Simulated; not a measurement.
## Molecular dynamics of Ge3H7ClO (part 1 of 2)

- system: Ge3H7ClO
- method: RKS PBE/def2-SVP

It belongs to a series of runs on one base structure; here: dynamics from the last frame of an earlier run. Figures and captions count atoms from 1; the log counts them from 0 in places.

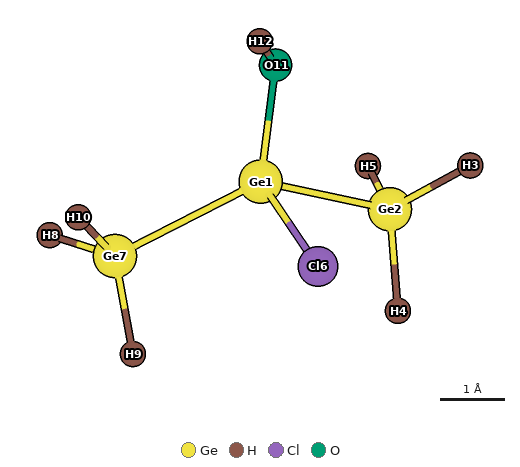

Figure 1. The structure as given in the input (ball-and-stick view, seen at a tilt; atoms are numbered from 1 in the order of the input). Sticks mark near contacts.

### The input
```yaml
crystal:
  periodic: [false, false, false]
  atoms:
    - { symbol: Ge, position_ang: [-0.321391, 0.092439, 0.164539] }
    - { symbol: Ge, position_ang: [0.074476, -0.305391, 2.733008] }
    - { symbol: H, position_ang: [1.553141, -1.512673, 2.390061] }
    - { symbol: H, position_ang: [0.744108, 1.087908, 3.167026] }
    - { symbol: H, position_ang: [-1.295547, -0.724466, 3.338396] }
    - { symbol: Cl, position_ang: [1.860202, 0.857431, -0.172574] }
    - { symbol: Ge, position_ang: [-1.160275, 2.101872, -1.27019] }
    - { symbol: H, position_ang: [-2.736228, 2.28177, -1.135478] }
    - { symbol: H, position_ang: [-0.303059, 3.373022, -0.865368] }
    - { symbol: H, position_ang: [-0.799858, 1.737989, -2.817094] }
    - { symbol: O, position_ang: [-0.78212, -1.668468, -0.161546] }
    - { symbol: H, position_ang: [-0.442257, -1.939713, -1.097836] }
basis:
  gaussian: { orbitals: def2-SVP }
hamiltonian:
  xc: pbe
md:
  timestep: 0.25
  n_steps: 150
  ensemble: nve
  temperature: 500.0
  initial_velocities: maxwell_boltzmann
  seed: 350983
  masses: [{ species: H, mass: 3.016 }]
```

Command:
```bash
dft run input.yaml --threads 4 --pin off --max-ram 5120MiB --backend cpu --events-out ev --progress --plain --runs-dir out
```

### Output
```
Engine: dft, aarch64-unknown-linux-gnu
Functional definition: PBE
  parameter kappa = 0.804
  parameter beta = 0.06672455060314922
  exchange = pbe_x(kappa = kappa, mu = beta*pi^2/3)
  correlation = pbe_c(beta = beta)
1797 factors; their error is unknown
mean field evaluation 1: about -184171.8857 eV, gradient 6.4e1 eV
mean field evaluation 2: about -184068.2318 eV, gradient 1.9e2 eV
mean field evaluation 4: about -184178.0465 eV, gradient 1.7e1 eV
mean field evaluation 8: about -184178.7850 eV, gradient 2.7e-1 eV
mean field evaluation 16: about -184178.6655 eV, gradient 1.3e-3 eV
mean field -184178.66547542 eV, -6768.4411154384 hartree, gradient 4.2e-5 eV, S^2 0.000000; 0 other end points of the search recorded, 0 dependent functions left out
the calculation of the forces begins
reference -184178.66552278 eV, -6768.4411171789 hartree; 64, 64 occupied and 99, 99 virtual orbitals, 1797 factors
md step     0: t =     0.00 fs  T =   500.0 K  F+E_penalty+E_count = -184178.66547542 eV  E_kin = 0.646300 eV  conserved = -184178.01917543 eV  (30 SCF iters)
these checks for a lower state are left out or cut short: starts, cluster_reference, orbital_swaps, neighbouring_geometries, increment
1797 factors; their error is unknown
mean field -184178.64858471 eV, -6768.4404947162 hartree, gradient 8.9e-5 eV, S^2 0.000000; 0 other end points of the search recorded, 0 dependent functions left out
the calculation of the forces begins
reference -184178.64863210 eV, -6768.4404964578 hartree; 64, 64 occupied and 99, 99 virtual orbitals, 1797 factors
md step     1: t =     0.25 fs  T =   486.9 K  F+E_penalty+E_count = -184178.64858471 eV  E_kin = 0.629419 eV  conserved = -184178.01916615 eV  (29 SCF iters)
[... from here on the SCF iterations and repeated set-up lines of each step are left out, up to the last step ...]
md step     2: t =     0.50 fs  T =   475.8 K  F+E_penalty+E_count = -184178.63411463 eV  E_kin = 0.614957 eV  conserved = -184178.01915761 eV  (25 SCF iters)
md step     3: t =     0.75 fs  T =   466.5 K  F+E_penalty+E_count = -184178.62219425 eV  E_kin = 0.603043 eV  conserved = -184178.01915144 eV  (25 SCF iters)
md step     4: t =     1.00 fs  T =   459.4 K  F+E_penalty+E_count = -184178.61291551 eV  E_kin = 0.593768 eV  conserved = -184178.01914784 eV  (25 SCF iters)
md step     5: t =     1.25 fs  T =   454.3 K  F+E_penalty+E_count = -184178.60633358 eV  E_kin = 0.587187 eV  conserved = -184178.01914628 eV  (24 SCF iters)
md step     6: t =     1.50 fs  T =   451.3 K  F+E_penalty+E_count = -184178.60246834 eV  E_kin = 0.583321 eV  conserved = -184178.01914697 eV  (24 SCF iters)
md step     7: t =     1.75 fs  T =   450.4 K  F+E_penalty+E_count = -184178.60130393 eV  E_kin = 0.582154 eV  conserved = -184178.01914982 eV  (24 SCF iters)
md step     8: t =     2.00 fs  T =   451.5 K  F+E_penalty+E_count = -184178.60279222 eV  E_kin = 0.583636 eV  conserved = -184178.01915642 eV  (24 SCF iters)
md step     9: t =     2.25 fs  T =   454.7 K  F+E_penalty+E_count = -184178.60684829 eV  E_kin = 0.587685 eV  conserved = -184178.01916328 eV  (28 SCF iters)
md step    10: t =     2.50 fs  T =   459.7 K  F+E_penalty+E_count = -184178.61336345 eV  E_kin = 0.594192 eV  conserved = -184178.01917180 eV  (28 SCF iters)
md step    11: t =     2.75 fs  T =   466.5 K  F+E_penalty+E_count = -184178.62220212 eV  E_kin = 0.603021 eV  conserved = -184178.01918116 eV  (28 SCF iters)
md step    12: t =     3.00 fs  T =   475.0 K  F+E_penalty+E_count = -184178.63321080 eV  E_kin = 0.614019 eV  conserved = -184178.01919220 eV  (28 SCF iters)
md step    13: t =     3.25 fs  T =   485.1 K  F+E_penalty+E_count = -184178.64622171 eV  E_kin = 0.627017 eV  conserved = -184178.01920503 eV  (28 SCF iters)
md step    14: t =     3.50 fs  T =   496.6 K  F+E_penalty+E_count = -184178.66105741 eV  E_kin = 0.641841 eV  conserved = -184178.01921663 eV  (28 SCF iters)
md step    15: t =     3.75 fs  T =   509.3 K  F+E_penalty+E_count = -184178.67754558 eV  E_kin = 0.658318 eV  conserved = -184178.01922785 eV  (27 SCF iters)
md step    16: t =     4.00 fs  T =   523.2 K  F+E_penalty+E_count = -184178.69552167 eV  E_kin = 0.676284 eV  conserved = -184178.01923764 eV  (28 SCF iters)
md step    17: t =     4.25 fs  T =   538.1 K  F+E_penalty+E_count = -184178.71483923 eV  E_kin = 0.695594 eV  conserved = -184178.01924485 eV  (28 SCF iters)
md step    18: t =     4.50 fs  T =   554.0 K  F+E_penalty+E_count = -184178.73538113 eV  E_kin = 0.716130 eV  conserved = -184178.01925117 eV  (27 SCF iters)
md step    19: t =     4.75 fs  T =   570.8 K  F+E_penalty+E_count = -184178.75706130 eV  E_kin = 0.737806 eV  conserved = -184178.01925572 eV  (28 SCF iters)
md step    20: t =     5.00 fs  T =   588.4 K  F+E_penalty+E_count = -184178.77983203 eV  E_kin = 0.760575 eV  conserved = -184178.01925704 eV  (28 SCF iters)
md step    21: t =     5.25 fs  T =   606.9 K  F+E_penalty+E_count = -184178.80368925 eV  E_kin = 0.784434 eV  conserved = -184178.01925575 eV  (28 SCF iters)
md step    22: t =     5.50 fs  T =   626.2 K  F+E_penalty+E_count = -184178.82866967 eV  E_kin = 0.809417 eV  conserved = -184178.01925235 eV  (30 SCF iters)
md step    23: t =     5.75 fs  T =   646.4 K  F+E_penalty+E_count = -184178.85484575 eV  E_kin = 0.835598 eV  conserved = -184178.01924729 eV  (28 SCF iters)
md step    24: t =     6.00 fs  T =   667.7 K  F+E_penalty+E_count = -184178.88231653 eV  E_kin = 0.863075 eV  conserved = -184178.01924144 eV  (28 SCF iters)
md step    25: t =     6.25 fs  T =   690.0 K  F+E_penalty+E_count = -184178.91119368 eV  E_kin = 0.891957 eV  conserved = -184178.01923653 eV  (28 SCF iters)
md step    26: t =     6.50 fs  T =   713.6 K  F+E_penalty+E_count = -184178.94158028 eV  E_kin = 0.922348 eV  conserved = -184178.01923257 eV  (27 SCF iters)
md step    27: t =     6.75 fs  T =   738.3 K  F+E_penalty+E_count = -184178.97355374 eV  E_kin = 0.954321 eV  conserved = -184178.01923261 eV  (28 SCF iters)
md step    28: t =     7.00 fs  T =   764.3 K  F+E_penalty+E_count = -184179.00713716 eV  E_kin = 0.987899 eV  conserved = -184178.01923768 eV  (27 SCF iters)
md step    29: t =     7.25 fs  T =   791.5 K  F+E_penalty+E_count = -184179.04227832 eV  E_kin = 1.023029 eV  conserved = -184178.01924898 eV  (28 SCF iters)
md step    30: t =     7.50 fs  T =   819.7 K  F+E_penalty+E_count = -184179.07882924 eV  E_kin = 1.059561 eV  conserved = -184178.01926795 eV  (28 SCF iters)
md step    31: t =     7.75 fs  T =   848.9 K  F+E_penalty+E_count = -184179.11652787 eV  E_kin = 1.097234 eV  conserved = -184178.01929384 eV  (28 SCF iters)
md step    32: t =     8.00 fs  T =   878.6 K  F+E_penalty+E_count = -184179.15499425 eV  E_kin = 1.135665 eV  conserved = -184178.01932920 eV  (27 SCF iters)
md step    33: t =     8.25 fs  T =   908.5 K  F+E_penalty+E_count = -184179.19372041 eV  E_kin = 1.174349 eV  conserved = -184178.01937111 eV  (27 SCF iters)
md step    34: t =     8.50 fs  T =   938.2 K  F+E_penalty+E_count = -184179.23208731 eV  E_kin = 1.212666 eV  conserved = -184178.01942121 eV  (28 SCF iters)
md step    35: t =     8.75 fs  T =   967.0 K  F+E_penalty+E_count = -184179.26937081 eV  E_kin = 1.249894 eV  conserved = -184178.01947672 eV  (28 SCF iters)
md step    36: t =     9.00 fs  T =   994.3 K  F+E_penalty+E_count = -184179.30476815 eV  E_kin = 1.285233 eV  conserved = -184178.01953514 eV  (27 SCF iters)
md step    37: t =     9.25 fs  T =  1019.5 K  F+E_penalty+E_count = -184179.33742822 eV  E_kin = 1.317832 eV  conserved = -184178.01959647 eV  (27 SCF iters)
md step    38: t =     9.50 fs  T =  1041.9 K  F+E_penalty+E_count = -184179.36647698 eV  E_kin = 1.346820 eV  conserved = -184178.01965730 eV  (28 SCF iters)
md step    39: t =     9.75 fs  T =  1060.9 K  F+E_penalty+E_count = -184179.39105483 eV  E_kin = 1.371339 eV  conserved = -184178.01971550 eV  (28 SCF iters)
md step    40: t =    10.00 fs  T =  1075.8 K  F+E_penalty+E_count = -184179.41034926 eV  E_kin = 1.390580 eV  conserved = -184178.01976941 eV  (28 SCF iters)
md step    41: t =    10.25 fs  T =  1086.0 K  F+E_penalty+E_count = -184179.42362573 eV  E_kin = 1.403809 eV  conserved = -184178.01981678 eV  (28 SCF iters)
md step    42: t =    10.50 fs  T =  1091.1 K  F+E_penalty+E_count = -184179.43025911 eV  E_kin = 1.410403 eV  conserved = -184178.01985604 eV  (28 SCF iters)
md step    43: t =    10.75 fs  T =  1090.7 K  F+E_penalty+E_count = -184179.42976016 eV  E_kin = 1.409875 eV  conserved = -184178.01988481 eV  (28 SCF iters)
md step    44: t =    11.00 fs  T =  1084.6 K  F+E_penalty+E_count = -184179.42180410 eV  E_kin = 1.401901 eV  conserved = -184178.01990290 eV  (30 SCF iters)
md step    45: t =    11.25 fs  T =  1072.5 K  F+E_penalty+E_count = -184179.40624867 eV  E_kin = 1.386341 eV  conserved = -184178.01990792 eV  (28 SCF iters)
md step    46: t =    11.50 fs  T =  1054.7 K  F+E_penalty+E_count = -184179.38315732 eV  E_kin = 1.363258 eV  conserved = -184178.01989923 eV  (27 SCF iters)
md step    47: t =    11.75 fs  T =  1031.2 K  F+E_penalty+E_count = -184179.35281247 eV  E_kin = 1.332937 eV  conserved = -184178.01987544 eV  (27 SCF iters)
md step    48: t =    12.00 fs  T =  1002.5 K  F+E_penalty+E_count = -184179.31572877 eV  E_kin = 1.295892 eV  conserved = -184178.01983651 eV  (27 SCF iters)
md step    49: t =    12.25 fs  T =   969.3 K  F+E_penalty+E_count = -184179.27265712 eV  E_kin = 1.252875 eV  conserved = -184178.01978216 eV  (28 SCF iters)
md step    50: t =    12.50 fs  T =   932.1 K  F+E_penalty+E_count = -184179.22458314 eV  E_kin = 1.204870 eV  conserved = -184178.01971280 eV  (28 SCF iters)
md step    51: t =    12.75 fs  T =   892.1 K  F+E_penalty+E_count = -184179.17271706 eV  E_kin = 1.153086 eV  conserved = -184178.01963109 eV  (27 SCF iters)
md step    52: t =    13.00 fs  T =   850.2 K  F+E_penalty+E_count = -184179.11846597 eV  E_kin = 1.098928 eV  conserved = -184178.01953778 eV  (27 SCF iters)
md step    53: t =    13.25 fs  T =   807.6 K  F+E_penalty+E_count = -184179.06340204 eV  E_kin = 1.043966 eV  conserved = -184178.01943616 eV  (28 SCF iters)
md step    54: t =    13.50 fs  T =   765.8 K  F+E_penalty+E_count = -184179.00921184 eV  E_kin = 0.989882 eV  conserved = -184178.01933027 eV  (27 SCF iters)
md step    55: t =    13.75 fs  T =   726.0 K  F+E_penalty+E_count = -184178.95763465 eV  E_kin = 0.938410 eV  conserved = -184178.01922471 eV  (28 SCF iters)
md step    56: t =    14.00 fs  T =   689.5 K  F+E_penalty+E_count = -184178.91039061 eV  E_kin = 0.891266 eV  conserved = -184178.01912439 eV  (28 SCF iters)
md step    57: t =    14.25 fs  T =   657.6 K  F+E_penalty+E_count = -184178.86910292 eV  E_kin = 0.850068 eV  conserved = -184178.01903492 eV  (28 SCF iters)
md step    58: t =    14.50 fs  T =   631.5 K  F+E_penalty+E_count = -184178.83521663 eV  E_kin = 0.816256 eV  conserved = -184178.01896091 eV  (28 SCF iters)
md step    59: t =    14.75 fs  T =   612.0 K  F+E_penalty+E_count = -184178.80992448 eV  E_kin = 0.791018 eV  conserved = -184178.01890675 eV  (28 SCF iters)
md step    60: t =    15.00 fs  T =   599.7 K  F+E_penalty+E_count = -184178.79410188 eV  E_kin = 0.775227 eV  conserved = -184178.01887537 eV  (28 SCF iters)
md step    61: t =    15.25 fs  T =   595.2 K  F+E_penalty+E_count = -184178.78826046 eV  E_kin = 0.769392 eV  conserved = -184178.01886852 eV  (28 SCF iters)
md step    62: t =    15.50 fs  T =   598.5 K  F+E_penalty+E_count = -184178.79252223 eV  E_kin = 0.773636 eV  conserved = -184178.01888635 eV  (28 SCF iters)
md step    63: t =    15.75 fs  T =   609.4 K  F+E_penalty+E_count = -184178.80661819 eV  E_kin = 0.787691 eV  conserved = -184178.01892733 eV  (28 SCF iters)
md step    64: t =    16.00 fs  T =   627.4 K  F+E_penalty+E_count = -184178.82991041 eV  E_kin = 0.810923 eV  conserved = -184178.01898770 eV  (28 SCF iters)
md step    65: t =    16.25 fs  T =   651.7 K  F+E_penalty+E_count = -184178.86143973 eV  E_kin = 0.842375 eV  conserved = -184178.01906480 eV  (28 SCF iters)
md step    66: t =    16.50 fs  T =   681.4 K  F+E_penalty+E_count = -184178.89998339 eV  E_kin = 0.880830 eV  conserved = -184178.01915320 eV  (30 SCF iters)
md step    67: t =    16.75 fs  T =   715.5 K  F+E_penalty+E_count = -184178.94413107 eV  E_kin = 0.924883 eV  conserved = -184178.01924777 eV  (28 SCF iters)
md step    68: t =    17.00 fs  T =   752.8 K  F+E_penalty+E_count = -184178.99236302 eV  E_kin = 0.973019 eV  conserved = -184178.01934409 eV  (28 SCF iters)
md step    69: t =    17.25 fs  T =   792.0 K  F+E_penalty+E_count = -184179.04312459 eV  E_kin = 1.023688 eV  conserved = -184178.01943655 eV  (28 SCF iters)
md step    70: t =    17.50 fs  T =   831.9 K  F+E_penalty+E_count = -184179.09489960 eV  E_kin = 1.075378 eV  conserved = -184178.01952188 eV  (28 SCF iters)
md step    71: t =    17.75 fs  T =   871.6 K  F+E_penalty+E_count = -184179.14626751 eV  E_kin = 1.126671 eV  conserved = -184178.01959674 eV  (27 SCF iters)
md step    72: t =    18.00 fs  T =   910.0 K  F+E_penalty+E_count = -184179.19595213 eV  E_kin = 1.176292 eV  conserved = -184178.01965983 eV  (28 SCF iters)
md step    73: t =    18.25 fs  T =   946.3 K  F+E_penalty+E_count = -184179.24285309 eV  E_kin = 1.223143 eV  conserved = -184178.01971009 eV  (27 SCF iters)
md step    74: t =    18.50 fs  T =   979.7 K  F+E_penalty+E_count = -184179.28606640 eV  E_kin = 1.266320 eV  conserved = -184178.01974666 eV  (27 SCF iters)
md step    75: t =    18.75 fs  T =  1009.7 K  F+E_penalty+E_count = -184179.32489381 eV  E_kin = 1.305124 eV  conserved = -184178.01976965 eV  (27 SCF iters)
md step    76: t =    19.00 fs  T =  1035.9 K  F+E_penalty+E_count = -184179.35884203 eV  E_kin = 1.339062 eV  conserved = -184178.01978003 eV  (27 SCF iters)
md step    77: t =    19.25 fs  T =  1058.2 K  F+E_penalty+E_count = -184179.38761335 eV  E_kin = 1.367835 eV  conserved = -184178.01977842 eV  (28 SCF iters)
md step    78: t =    19.50 fs  T =  1076.4 K  F+E_penalty+E_count = -184179.41109388 eV  E_kin = 1.391327 eV  conserved = -184178.01976709 eV  (28 SCF iters)
md step    79: t =    19.75 fs  T =  1090.5 K  F+E_penalty+E_count = -184179.42933339 eV  E_kin = 1.409587 eV  conserved = -184178.01974662 eV  (28 SCF iters)
md step    80: t =    20.00 fs  T =  1100.7 K  F+E_penalty+E_count = -184179.44252857 eV  E_kin = 1.422810 eV  conserved = -184178.01971842 eV  (28 SCF iters)
md step    81: t =    20.25 fs  T =  1107.3 K  F+E_penalty+E_count = -184179.45100094 eV  E_kin = 1.431317 eV  conserved = -184178.01968430 eV  (28 SCF iters)
md step    82: t =    20.50 fs  T =  1110.6 K  F+E_penalty+E_count = -184179.45517275 eV  E_kin = 1.435527 eV  conserved = -184178.01964561 eV  (28 SCF iters)
md step    83: t =    20.75 fs  T =  1110.9 K  F+E_penalty+E_count = -184179.45554336 eV  E_kin = 1.435939 eV  conserved = -184178.01960438 eV  (28 SCF iters)
md step    84: t =    21.00 fs  T =  1108.7 K  F+E_penalty+E_count = -184179.45266202 eV  E_kin = 1.433100 eV  conserved = -184178.01956219 eV  (27 SCF iters)
md step    85: t =    21.25 fs  T =  1104.4 K  F+E_penalty+E_count = -184179.44710198 eV  E_kin = 1.427580 eV  conserved = -184178.01952166 eV  (27 SCF iters)
md step    86: t =    21.50 fs  T =  1098.5 K  F+E_penalty+E_count = -184179.43942877 eV  E_kin = 1.419946 eV  conserved = -184178.01948242 eV  (27 SCF iters)
md step    87: t =    21.75 fs  T =  1091.4 K  F+E_penalty+E_count = -184179.43017836 eV  E_kin = 1.410731 eV  conserved = -184178.01944752 eV  (27 SCF iters)
md step    88: t =    22.00 fs  T =  1083.4 K  F+E_penalty+E_count = -184179.41982492 eV  E_kin = 1.400406 eV  conserved = -184178.01941843 eV  (29 SCF iters)
md step    89: t =    22.25 fs  T =  1074.9 K  F+E_penalty+E_count = -184179.40875874 eV  E_kin = 1.389363 eV  conserved = -184178.01939593 eV  (27 SCF iters)
md step    90: t =    22.50 fs  T =  1066.0 K  F+E_penalty+E_count = -184179.39726843 eV  E_kin = 1.377888 eV  conserved = -184178.01938056 eV  (27 SCF iters)
md step    91: t =    22.75 fs  T =  1056.9 K  F+E_penalty+E_count = -184179.38553021 eV  E_kin = 1.366157 eV  conserved = -184178.01937299 eV  (27 SCF iters)
md step    92: t =    23.00 fs  T =  1047.7 K  F+E_penalty+E_count = -184179.37360385 eV  E_kin = 1.354231 eV  conserved = -184178.01937305 eV  (28 SCF iters)
md step    93: t =    23.25 fs  T =  1038.3 K  F+E_penalty+E_count = -184179.36143802 eV  E_kin = 1.342058 eV  conserved = -184178.01937970 eV  (27 SCF iters)
md step    94: t =    23.50 fs  T =  1028.5 K  F+E_penalty+E_count = -184179.34888356 eV  E_kin = 1.329493 eV  conserved = -184178.01939093 eV  (27 SCF iters)
md step    95: t =    23.75 fs  T =  1018.3 K  F+E_penalty+E_count = -184179.33571571 eV  E_kin = 1.316310 eV  conserved = -184178.01940577 eV  (27 SCF iters)
md step    96: t =    24.00 fs  T =  1007.5 K  F+E_penalty+E_count = -184179.32165732 eV  E_kin = 1.302235 eV  conserved = -184178.01942243 eV  (27 SCF iters)
md step    97: t =    24.25 fs  T =   995.6 K  F+E_penalty+E_count = -184179.30640717 eV  E_kin = 1.286968 eV  conserved = -184178.01943875 eV  (27 SCF iters)
md step    98: t =    24.50 fs  T =   982.7 K  F+E_penalty+E_count = -184179.28966851 eV  E_kin = 1.270216 eV  conserved = -184178.01945285 eV  (28 SCF iters)
md step    99: t =    24.75 fs  T =   968.4 K  F+E_penalty+E_count = -184179.27117557 eV  E_kin = 1.251711 eV  conserved = -184178.01946424 eV  (28 SCF iters)
md step   100: t =    25.00 fs  T =   952.5 K  F+E_penalty+E_count = -184179.25071275 eV  E_kin = 1.231241 eV  conserved = -184178.01947143 eV  (28 SCF iters)
md step   101: t =    25.25 fs  T =   935.1 K  F+E_penalty+E_count = -184179.22813234 eV  E_kin = 1.208659 eV  conserved = -184178.01947364 eV  (27 SCF iters)
md step   102: t =    25.50 fs  T =   915.9 K  F+E_penalty+E_count = -184179.20336413 eV  E_kin = 1.183894 eV  conserved = -184178.01946988 eV  (27 SCF iters)
md step   103: t =    25.75 fs  T =   895.1 K  F+E_penalty+E_count = -184179.17642263 eV  E_kin = 1.156961 eV  conserved = -184178.01946183 eV  (27 SCF iters)
md step   104: t =    26.00 fs  T =   872.6 K  F+E_penalty+E_count = -184179.14740187 eV  E_kin = 1.127953 eV  conserved = -184178.01944919 eV  (27 SCF iters)
md step   105: t =    26.25 fs  T =   848.7 K  F+E_penalty+E_count = -184179.11647309 eV  E_kin = 1.097041 eV  conserved = -184178.01943211 eV  (27 SCF iters)
md step   106: t =    26.50 fs  T =   823.5 K  F+E_penalty+E_count = -184179.08387699 eV  E_kin = 1.064465 eV  conserved = -184178.01941184 eV  (29 SCF iters)
md step   107: t =    26.75 fs  T =   797.2 K  F+E_penalty+E_count = -184179.04991225 eV  E_kin = 1.030523 eV  conserved = -184178.01938972 eV  (29 SCF iters)
md step   108: t =    27.00 fs  T =   770.2 K  F+E_penalty+E_count = -184179.01492087 eV  E_kin = 0.995557 eV  conserved = -184178.01936425 eV  (29 SCF iters)
md step   109: t =    27.25 fs  T =   742.6 K  F+E_penalty+E_count = -184178.97928246 eV  E_kin = 0.959945 eV  conserved = -184178.01933769 eV  (29 SCF iters)
md step   110: t =    27.50 fs  T =   714.9 K  F+E_penalty+E_count = -184178.94339710 eV  E_kin = 0.924086 eV  conserved = -184178.01931102 eV  (31 SCF iters)
md step   111: t =    27.75 fs  T =   687.3 K  F+E_penalty+E_count = -184178.90767581 eV  E_kin = 0.888390 eV  conserved = -184178.01928579 eV  (29 SCF iters)
md step   112: t =    28.00 fs  T =   660.1 K  F+E_penalty+E_count = -184178.87252681 eV  E_kin = 0.853266 eV  conserved = -184178.01926046 eV  (29 SCF iters)
md step   113: t =    28.25 fs  T =   633.7 K  F+E_penalty+E_count = -184178.83835179 eV  E_kin = 0.819116 eV  conserved = -184178.01923579 eV  (29 SCF iters)
md step   114: t =    28.50 fs  T =   608.3 K  F+E_penalty+E_count = -184178.80553589 eV  E_kin = 0.786323 eV  conserved = -184178.01921295 eV  (29 SCF iters)
```

The PBE/def2-SVP dynamics run behind this (12 atoms in its input) took 6 min (wall time) on 4 threads of Arm Neoverse V1, with a peak memory of 0.28 GiB. The host was shared, so the time is rough. The program was a development build.
